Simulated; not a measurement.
SiH₅F: molecular dynamics (part 1 of 3)

System: SiH₅F.
Method: RHF/def2-SVPD.

It belongs to a series of runs on one base structure; here: dynamics from the highest image of the converged band.

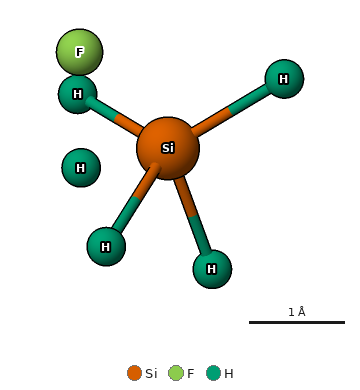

**Figure 1.** The structure as given in the input (ball-and-stick view, seen at a tilt). Bond lengths as drawn: H–Si 1.47 to 1.71 Å.

### Input
```yaml
crystal:
  periodic: [false, false, false]
  atoms:
    - { symbol: Si, position_ang: [-0.211145, -0.001576, -0.083928] }
    - { symbol: F, position_ang: [-0.184097, 0.77628, 1.738336] }
    - { symbol: H, position_ang: [1.158732, -0.47496, 0.147846] }
    - { symbol: H, position_ang: [-0.444842, 1.349044, -0.608902] }
    - { symbol: H, position_ang: [-0.77214, -0.922469, -1.11316] }
    - { symbol: H, position_ang: [-1.438252, -0.660923, 0.91429] }
    - { symbol: H, position_ang: [-1.042556, -0.065395, 1.517017] }
basis:
  gaussian: { orbitals: def2-SVPD }
hamiltonian:
  xc: hf
md:
  timestep: 0.5
  n_steps: 200
  ensemble: nve
  temperature: 300.0
  initial_velocities: maxwell_boltzmann
  seed: 10508
```

Command:
```bash
dft run input.yaml --threads 1 --pin off --max-ram 2048MiB --backend cpu --events-out ev --progress --plain --runs-dir out
```

### Output
```
Engine: dft, x86_64-unknown-linux-gnu
Functional definition: HF
  exchange = exact_x
  correlation = 0
877 factors; integrals over basis functions are off by at most 3.7e-4 eV
mean field evaluation 1: about -10638.2876 eV, gradient 2.9e1 eV
mean field evaluation 2: about -10638.2877 eV, gradient 2.9e1 eV
mean field evaluation 4: about -10640.1808 eV, gradient 2.2e0 eV
mean field evaluation 8: about -10640.2052 eV, gradient 1.5e-3 eV
mean field -10640.20516433 eV, -391.0203275991 hartree, gradient 5.6e-6 eV, S^2 0.000000; 0 other end points of the search recorded, 0 dependent functions left out
the calculation of the forces begins
reference -10640.20516433 eV, -391.0203275991 hartree; 14, 14 occupied and 73, 73 virtual orbitals, 877 factors
md step     0: t =     0.00 fs  T =   300.0 K  F+E_penalty+E_count = -10640.20516433 eV  E_kin = 0.193890 eV  conserved = -10640.01127433 eV  (28 SCF iters)
these checks for a lower state are left out or cut short: starts, cluster_reference, orbital_swaps, neighbouring_geometries, increment
877 factors; integrals over basis functions are off by at most 3.7e-4 eV
mean field -10640.20182165 eV, -391.0202047579 hartree, gradient 9.6e-6 eV, S^2 0.000000; 0 other end points of the search recorded, 0 dependent functions left out
the calculation of the forces begins
reference -10640.20182165 eV, -391.0202047579 hartree; 14, 14 occupied and 73, 73 virtual orbitals, 877 factors
md step     1: t =     0.50 fs  T =   294.8 K  F+E_penalty+E_count = -10640.20182165 eV  E_kin = 0.190559 eV  conserved = -10640.01126280 eV  (21 SCF iters)
[... from here on the SCF iterations and repeated set-up lines of each step are left out, up to the last step ...]
md step     2: t =     1.00 fs  T =   279.9 K  F+E_penalty+E_count = -10640.19207473 eV  E_kin = 0.180882 eV  conserved = -10640.01119288 eV  (21 SCF iters)
md step     3: t =     1.50 fs  T =   256.9 K  F+E_penalty+E_count = -10640.17708720 eV  E_kin = 0.166015 eV  conserved = -10640.01107236 eV  (21 SCF iters)
md step     4: t =     2.00 fs  T =   228.8 K  F+E_penalty+E_count = -10640.15880055 eV  E_kin = 0.147879 eV  conserved = -10640.01092170 eV  (21 SCF iters)
md step     5: t =     2.50 fs  T =   199.4 K  F+E_penalty+E_count = -10640.13961049 eV  E_kin = 0.128840 eV  conserved = -10640.01077024 eV  (21 SCF iters)
md step     6: t =     3.00 fs  T =   172.1 K  F+E_penalty+E_count = -10640.12190881 eV  E_kin = 0.111260 eV  conserved = -10640.01064920 eV  (20 SCF iters)
md step     7: t =     3.50 fs  T =   150.1 K  F+E_penalty+E_count = -10640.10760165 eV  E_kin = 0.097019 eV  conserved = -10640.01058244 eV  (20 SCF iters)
md step     8: t =     4.00 fs  T =   134.9 K  F+E_penalty+E_count = -10640.09774383 eV  E_kin = 0.087165 eV  conserved = -10640.01057869 eV  (21 SCF iters)
md step     9: t =     4.50 fs  T =   126.5 K  F+E_penalty+E_count = -10640.09240300 eV  E_kin = 0.081774 eV  conserved = -10640.01062947 eV  (20 SCF iters)
md step    10: t =     5.00 fs  T =   123.9 K  F+E_penalty+E_count = -10640.09078691 eV  E_kin = 0.080074 eV  conserved = -10640.01071313 eV  (21 SCF iters)
md step    11: t =     5.50 fs  T =   125.0 K  F+E_penalty+E_count = -10640.09157450 eV  E_kin = 0.080772 eV  conserved = -10640.01080298 eV  (21 SCF iters)
md step    12: t =     6.00 fs  T =   127.6 K  F+E_penalty+E_count = -10640.09332881 eV  E_kin = 0.082453 eV  conserved = -10640.01087581 eV  (21 SCF iters)
md step    13: t =     6.50 fs  T =   129.9 K  F+E_penalty+E_count = -10640.09486480 eV  E_kin = 0.083948 eV  conserved = -10640.01091680 eV  (21 SCF iters)
md step    14: t =     7.00 fs  T =   130.9 K  F+E_penalty+E_count = -10640.09549088 eV  E_kin = 0.084570 eV  conserved = -10640.01092118 eV  (21 SCF iters)
md step    15: t =     7.50 fs  T =   130.3 K  F+E_penalty+E_count = -10640.09510155 eV  E_kin = 0.084210 eV  conserved = -10640.01089162 eV  (20 SCF iters)
md step    16: t =     8.00 fs  T =   128.9 K  F+E_penalty+E_count = -10640.09415139 eV  E_kin = 0.083316 eV  conserved = -10640.01083561 eV  (21 SCF iters)
md step    17: t =     8.50 fs  T =   128.1 K  F+E_penalty+E_count = -10640.09355608 eV  E_kin = 0.082795 eV  conserved = -10640.01076074 eV  (21 SCF iters)
md step    18: t =     9.00 fs  T =   129.8 K  F+E_penalty+E_count = -10640.09457278 eV  E_kin = 0.083898 eV  conserved = -10640.01067451 eV  (22 SCF iters)
md step    19: t =     9.50 fs  T =   136.3 K  F+E_penalty+E_count = -10640.09868439 eV  E_kin = 0.088102 eV  conserved = -10640.01058271 eV  (22 SCF iters)
md step    20: t =    10.00 fs  T =   150.1 K  F+E_penalty+E_count = -10640.10750244 eV  E_kin = 0.097012 eV  conserved = -10640.01049062 eV  (21 SCF iters)
md step    21: t =    10.50 fs  T =   173.7 K  F+E_penalty+E_count = -10640.12267592 eV  E_kin = 0.112272 eV  conserved = -10640.01040375 eV  (20 SCF iters)
md step    22: t =    11.00 fs  T =   209.6 K  F+E_penalty+E_count = -10640.14578307 eV  E_kin = 0.135452 eV  conserved = -10640.01033110 eV  (20 SCF iters)
md step    23: t =    11.50 fs  T =   259.8 K  F+E_penalty+E_count = -10640.17816768 eV  E_kin = 0.167881 eV  conserved = -10640.01028667 eV  (21 SCF iters)
md step    24: t =    12.00 fs  T =   325.6 K  F+E_penalty+E_count = -10640.22070013 eV  E_kin = 0.210412 eV  conserved = -10640.01028838 eV  (21 SCF iters)
md step    25: t =    12.50 fs  T =   407.2 K  F+E_penalty+E_count = -10640.27349324 eV  E_kin = 0.263143 eV  conserved = -10640.01035061 eV  (21 SCF iters)
md step    26: t =    13.00 fs  T =   503.2 K  F+E_penalty+E_count = -10640.33568985 eV  E_kin = 0.325217 eV  conserved = -10640.01047285 eV  (29 SCF iters)
md step    27: t =    13.50 fs  T =   611.0 K  F+E_penalty+E_count = -10640.40549308 eV  E_kin = 0.394862 eV  conserved = -10640.01063140 eV  (21 SCF iters)
md step    28: t =    14.00 fs  T =   726.9 K  F+E_penalty+E_count = -10640.48055136 eV  E_kin = 0.469768 eV  conserved = -10640.01078306 eV  (21 SCF iters)
md step    29: t =    14.50 fs  T =   847.5 K  F+E_penalty+E_count = -10640.55862820 eV  E_kin = 0.547743 eV  conserved = -10640.01088487 eV  (21 SCF iters)
md step    30: t =    15.00 fs  T =   970.7 K  F+E_penalty+E_count = -10640.63827728 eV  E_kin = 0.627364 eV  conserved = -10640.01091290 eV  (21 SCF iters)
md step    31: t =    15.50 fs  T =  1096.0 K  F+E_penalty+E_count = -10640.71920571 eV  E_kin = 0.708330 eV  conserved = -10640.01087596 eV  (21 SCF iters)
md step    32: t =    16.00 fs  T =  1224.4 K  F+E_penalty+E_count = -10640.80213338 eV  E_kin = 0.791322 eV  conserved = -10640.01081186 eV  (21 SCF iters)
md step    33: t =    16.50 fs  T =  1357.6 K  F+E_penalty+E_count = -10640.88820658 eV  E_kin = 0.877438 eV  conserved = -10640.01076894 eV  (21 SCF iters)
md step    34: t =    17.00 fs  T =  1496.9 K  F+E_penalty+E_count = -10640.97824605 eV  E_kin = 0.967465 eV  conserved = -10640.01078111 eV  (21 SCF iters)
md step    35: t =    17.50 fs  T =  1642.2 K  F+E_penalty+E_count = -10641.07221299 eV  E_kin = 1.061365 eV  conserved = -10640.01084804 eV  (20 SCF iters)
md step    36: t =    18.00 fs  T =  1792.2 K  F+E_penalty+E_count = -10641.16920125 eV  E_kin = 1.158269 eV  conserved = -10640.01093226 eV  (20 SCF iters)
md step    37: t =    18.50 fs  T =  1944.9 K  F+E_penalty+E_count = -10641.26798420 eV  E_kin = 1.256999 eV  conserved = -10640.01098564 eV  (21 SCF iters)
md step    38: t =    19.00 fs  T =  2099.2 K  F+E_penalty+E_count = -10641.36772134 eV  E_kin = 1.356730 eV  conserved = -10640.01099179 eV  (21 SCF iters)
md step    39: t =    19.50 fs  T =  2254.7 K  F+E_penalty+E_count = -10641.46818946 eV  E_kin = 1.457199 eV  conserved = -10640.01099070 eV  (21 SCF iters)
md step    40: t =    20.00 fs  T =  2410.9 K  F+E_penalty+E_count = -10641.56921454 eV  E_kin = 1.558170 eV  conserved = -10640.01104430 eV  (21 SCF iters)
md step    41: t =    20.50 fs  T =  2566.4 K  F+E_penalty+E_count = -10641.66981667 eV  E_kin = 1.658650 eV  conserved = -10640.01116635 eV  (21 SCF iters)
md step    42: t =    21.00 fs  T =  2718.2 K  F+E_penalty+E_count = -10641.76806579 eV  E_kin = 1.756772 eV  conserved = -10640.01129413 eV  (20 SCF iters)
md step    43: t =    21.50 fs  T =  2863.5 K  F+E_penalty+E_count = -10641.86202604 eV  E_kin = 1.850684 eV  conserved = -10640.01134200 eV  (20 SCF iters)
md step    44: t =    22.00 fs  T =  3001.3 K  F+E_penalty+E_count = -10641.95102993 eV  E_kin = 1.939755 eV  conserved = -10640.01127497 eV  (21 SCF iters)
md step    45: t =    22.50 fs  T =  3133.3 K  F+E_penalty+E_count = -10642.03620848 eV  E_kin = 2.025077 eV  conserved = -10640.01113117 eV  (20 SCF iters)
md step    46: t =    23.00 fs  T =  3263.1 K  F+E_penalty+E_count = -10642.11991585 eV  E_kin = 2.108927 eV  conserved = -10640.01098854 eV  (20 SCF iters)
md step    47: t =    23.50 fs  T =  3394.1 K  F+E_penalty+E_count = -10642.20451268 eV  E_kin = 2.193594 eV  conserved = -10640.01091890 eV  (21 SCF iters)
md step    48: t =    24.00 fs  T =  3528.2 K  F+E_penalty+E_count = -10642.29122836 eV  E_kin = 2.280273 eV  conserved = -10640.01095577 eV  (20 SCF iters)
md step    49: t =    24.50 fs  T =  3664.8 K  F+E_penalty+E_count = -10642.37962463 eV  E_kin = 2.368542 eV  conserved = -10640.01108268 eV  (20 SCF iters)
md step    50: t =    25.00 fs  T =  3801.0 K  F+E_penalty+E_count = -10642.46784483 eV  E_kin = 2.456600 eV  conserved = -10640.01124464 eV  (20 SCF iters)
md step    51: t =    25.50 fs  T =  3933.3 K  F+E_penalty+E_count = -10642.55348052 eV  E_kin = 2.542104 eV  conserved = -10640.01137695 eV  (20 SCF iters)
md step    52: t =    26.00 fs  T =  4058.7 K  F+E_penalty+E_count = -10642.63456072 eV  E_kin = 2.623109 eV  conserved = -10640.01145187 eV  (20 SCF iters)
md step    53: t =    26.50 fs  T =  4175.2 K  F+E_penalty+E_count = -10642.70996256 eV  E_kin = 2.698454 eV  conserved = -10640.01150889 eV  (20 SCF iters)
md step    54: t =    27.00 fs  T =  4281.6 K  F+E_penalty+E_count = -10642.77882757 eV  E_kin = 2.767201 eV  conserved = -10640.01162689 eV  (20 SCF iters)
md step    55: t =    27.50 fs  T =  4375.0 K  F+E_penalty+E_count = -10642.83942064 eV  E_kin = 2.827576 eV  conserved = -10640.01184421 eV  (28 SCF iters)
md step    56: t =    28.00 fs  T =  4450.7 K  F+E_penalty+E_count = -10642.88858664 eV  E_kin = 2.876479 eV  conserved = -10640.01210755 eV  (20 SCF iters)
md step    57: t =    28.50 fs  T =  4502.9 K  F+E_penalty+E_count = -10642.92255216 eV  E_kin = 2.910247 eV  conserved = -10640.01230523 eV  (20 SCF iters)
md step    58: t =    29.00 fs  T =  4527.6 K  F+E_penalty+E_count = -10642.93857285 eV  E_kin = 2.926219 eV  conserved = -10640.01235368 eV  (20 SCF iters)
md step    59: t =    29.50 fs  T =  4524.1 K  F+E_penalty+E_count = -10642.93618878 eV  E_kin = 2.923943 eV  conserved = -10640.01224604 eV  (20 SCF iters)
md step    60: t =    30.00 fs  T =  4495.3 K  F+E_penalty+E_count = -10642.91733395 eV  E_kin = 2.905294 eV  conserved = -10640.01203988 eV  (20 SCF iters)
md step    61: t =    30.50 fs  T =  4446.3 K  F+E_penalty+E_count = -10642.88544845 eV  E_kin = 2.873632 eV  conserved = -10640.01181604 eV  (20 SCF iters)
md step    62: t =    31.00 fs  T =  4382.8 K  F+E_penalty+E_count = -10642.84422569 eV  E_kin = 2.832586 eV  conserved = -10640.01163924 eV  (20 SCF iters)
md step    63: t =    31.50 fs  T =  4309.3 K  F+E_penalty+E_count = -10642.79661227 eV  E_kin = 2.785079 eV  conserved = -10640.01153376 eV  (20 SCF iters)
md step    64: t =    32.00 fs  T =  4228.6 K  F+E_penalty+E_count = -10642.74445137 eV  E_kin = 2.732976 eV  conserved = -10640.01147548 eV  (20 SCF iters)
md step    65: t =    32.50 fs  T =  4142.8 K  F+E_penalty+E_count = -10642.68887886 eV  E_kin = 2.677473 eV  conserved = -10640.01140594 eV  (20 SCF iters)
md step    66: t =    33.00 fs  T =  4053.8 K  F+E_penalty+E_count = -10642.63121882 eV  E_kin = 2.619945 eV  conserved = -10640.01127345 eV  (20 SCF iters)
md step    67: t =    33.50 fs  T =  3965.1 K  F+E_penalty+E_count = -10642.57374671 eV  E_kin = 2.562668 eV  conserved = -10640.01107911 eV  (19 SCF iters)
md step    68: t =    34.00 fs  T =  3881.7 K  F+E_penalty+E_count = -10642.51963801 eV  E_kin = 2.508750 eV  conserved = -10640.01088779 eV  (20 SCF iters)
md step    69: t =    34.50 fs  T =  3808.2 K  F+E_penalty+E_count = -10642.47199025 eV  E_kin = 2.461215 eV  conserved = -10640.01077540 eV  (20 SCF iters)
md step    70: t =    35.00 fs  T =  3747.4 K  F+E_penalty+E_count = -10642.43270898 eV  E_kin = 2.421952 eV  conserved = -10640.01075680 eV  (20 SCF iters)
md step    71: t =    35.50 fs  T =  3700.3 K  F+E_penalty+E_count = -10642.40228849 eV  E_kin = 2.391513 eV  conserved = -10640.01077519 eV  (20 SCF iters)
md step    72: t =    36.00 fs  T =  3666.8 K  F+E_penalty+E_count = -10642.38064394 eV  E_kin = 2.369884 eV  conserved = -10640.01076032 eV  (21 SCF iters)
md step    73: t =    36.50 fs  T =  3647.6 K  F+E_penalty+E_count = -10642.36813988 eV  E_kin = 2.357448 eV  conserved = -10640.01069237 eV  (20 SCF iters)
md step    74: t =    37.00 fs  T =  3644.3 K  F+E_penalty+E_count = -10642.36589983 eV  E_kin = 2.355293 eV  conserved = -10640.01060684 eV  (20 SCF iters)
md step    75: t =    37.50 fs  T =  3658.8 K  F+E_penalty+E_count = -10642.37526222 eV  E_kin = 2.364700 eV  conserved = -10640.01056247 eV  (20 SCF iters)
md step    76: t =    38.00 fs  T =  3692.2 K  F+E_penalty+E_count = -10642.39686709 eV  E_kin = 2.386265 eV  conserved = -10640.01060234 eV  (20 SCF iters)
md step    77: t =    38.50 fs  T =  3743.2 K  F+E_penalty+E_count = -10642.42996800 eV  E_kin = 2.419235 eV  conserved = -10640.01073296 eV  (20 SCF iters)
md step    78: t =    39.00 fs  T =  3808.4 K  F+E_penalty+E_count = -10642.47232062 eV  E_kin = 2.461399 eV  conserved = -10640.01092119 eV  (20 SCF iters)
md step    79: t =    39.50 fs  T =  3883.0 K  F+E_penalty+E_count = -10642.52071061 eV  E_kin = 2.509604 eV  conserved = -10640.01110674 eV  (20 SCF iters)
md step    80: t =    40.00 fs  T =  3962.1 K  F+E_penalty+E_count = -10642.57190872 eV  E_kin = 2.560676 eV  conserved = -10640.01123258 eV  (20 SCF iters)
md step    81: t =    40.50 fs  T =  4041.9 K  F+E_penalty+E_count = -10642.62356836 eV  E_kin = 2.612284 eV  conserved = -10640.01128395 eV  (20 SCF iters)
md step    82: t =    41.00 fs  T =  4120.6 K  F+E_penalty+E_count = -10642.67446121 eV  E_kin = 2.663151 eV  conserved = -10640.01131036 eV  (20 SCF iters)
md step    83: t =    41.50 fs  T =  4196.8 K  F+E_penalty+E_count = -10642.72375890 eV  E_kin = 2.712366 eV  conserved = -10640.01139304 eV  (27 SCF iters)
md step    84: t =    42.00 fs  T =  4267.8 K  F+E_penalty+E_count = -10642.76986693 eV  E_kin = 2.758298 eV  conserved = -10640.01156854 eV  (20 SCF iters)
md step    85: t =    42.50 fs  T =  4329.5 K  F+E_penalty+E_count = -10642.80991554 eV  E_kin = 2.798133 eV  conserved = -10640.01178228 eV  (20 SCF iters)
md step    86: t =    43.00 fs  T =  4376.7 K  F+E_penalty+E_count = -10642.84057524 eV  E_kin = 2.828651 eV  conserved = -10640.01192461 eV  (20 SCF iters)
md step    87: t =    43.50 fs  T =  4406.3 K  F+E_penalty+E_count = -10642.85968038 eV  E_kin = 2.847769 eV  conserved = -10640.01191115 eV  (21 SCF iters)
md step    88: t =    44.00 fs  T =  4418.6 K  F+E_penalty+E_count = -10642.86747824 eV  E_kin = 2.855745 eV  conserved = -10640.01173344 eV  (21 SCF iters)
md step    89: t =    44.50 fs  T =  4417.9 K  F+E_penalty+E_count = -10642.86672333 eV  E_kin = 2.855267 eV  conserved = -10640.01145589 eV  (21 SCF iters)
md step    90: t =    45.00 fs  T =  4410.4 K  F+E_penalty+E_count = -10642.86164761 eV  E_kin = 2.850466 eV  conserved = -10640.01118171 eV  (21 SCF iters)
md step    91: t =    45.50 fs  T =  4402.5 K  F+E_penalty+E_count = -10642.85634309 eV  E_kin = 2.845332 eV  conserved = -10640.01101104 eV  (21 SCF iters)
md step    92: t =    46.00 fs  T =  4397.7 K  F+E_penalty+E_count = -10642.85322498 eV  E_kin = 2.842223 eV  conserved = -10640.01100212 eV  (21 SCF iters)
md step    93: t =    46.50 fs  T =  4395.9 K  F+E_penalty+E_count = -10642.85218806 eV  E_kin = 2.841045 eV  conserved = -10640.01114273 eV  (21 SCF iters)
md step    94: t =    47.00 fs  T =  4393.5 K  F+E_penalty+E_count = -10642.85085268 eV  E_kin = 2.839499 eV  conserved = -10640.01135325 eV  (22 SCF iters)
md step    95: t =    47.50 fs  T =  4385.4 K  F+E_penalty+E_count = -10642.84580914 eV  E_kin = 2.834277 eV  conserved = -10640.01153187 eV  (22 SCF iters)
md step    96: t =    48.00 fs  T =  4367.2 K  F+E_penalty+E_count = -10642.83415796 eV  E_kin = 2.822539 eV  conserved = -10640.01161933 eV  (22 SCF iters)
md step    97: t =    48.50 fs  T =  4336.6 K  F+E_penalty+E_count = -10642.81438945 eV  E_kin = 2.802758 eV  conserved = -10640.01163134 eV  (21 SCF iters)
md step    98: t =    49.00 fs  T =  4293.0 K  F+E_penalty+E_count = -10642.78616965 eV  E_kin = 2.774550 eV  conserved = -10640.01161974 eV  (22 SCF iters)
md step    99: t =    49.50 fs  T =  4236.4 K  F+E_penalty+E_count = -10642.74961238 eV  E_kin = 2.738011 eV  conserved = -10640.01160116 eV  (22 SCF iters)
md step   100: t =    50.00 fs  T =  4167.6 K  F+E_penalty+E_count = -10642.70505003 eV  E_kin = 2.693513 eV  conserved = -10640.01153669 eV  (22 SCF iters)
md step   101: t =    50.50 fs  T =  4088.2 K  F+E_penalty+E_count = -10642.65359854 eV  E_kin = 2.642219 eV  conserved = -10640.01137922 eV  (22 SCF iters)
md step   102: t =    51.00 fs  T =  4002.3 K  F+E_penalty+E_count = -10642.59782820 eV  E_kin = 2.586698 eV  conserved = -10640.01113055 eV  (22 SCF iters)
md step   103: t =    51.50 fs  T =  3915.9 K  F+E_penalty+E_count = -10642.54172474 eV  E_kin = 2.530878 eV  conserved = -10640.01084671 eV  (21 SCF iters)
md step   104: t =    52.00 fs  T =  3836.0 K  F+E_penalty+E_count = -10642.48982189 eV  E_kin = 2.479218 eV  conserved = -10640.01060423 eV  (21 SCF iters)
md step   105: t =    52.50 fs  T =  3768.4 K  F+E_penalty+E_count = -10642.44599528 eV  E_kin = 2.435533 eV  conserved = -10640.01046245 eV  (21 SCF iters)
md step   106: t =    53.00 fs  T =  3716.7 K  F+E_penalty+E_count = -10642.41251241 eV  E_kin = 2.402071 eV  conserved = -10640.01044098 eV  (20 SCF iters)
md step   107: t =    53.50 fs  T =  3681.3 K  F+E_penalty+E_count = -10642.38970947 eV  E_kin = 2.379194 eV  conserved = -10640.01051517 eV  (20 SCF iters)
md step   108: t =    54.00 fs  T =  3660.4 K  F+E_penalty+E_count = -10642.37637512 eV  E_kin = 2.365747 eV  conserved = -10640.01062836 eV  (20 SCF iters)
md step   109: t =    54.50 fs  T =  3651.4 K  F+E_penalty+E_count = -10642.37064169 eV  E_kin = 2.359920 eV  conserved = -10640.01072130 eV  (28 SCF iters)
```

The run behind this (7 atoms in its input) took 2.9 min (wall time) on one thread of Intel Xeon at 2.6 GHz (Ice Lake), with a peak memory of 0.17 GiB. The host was shared, and the program was a development build.
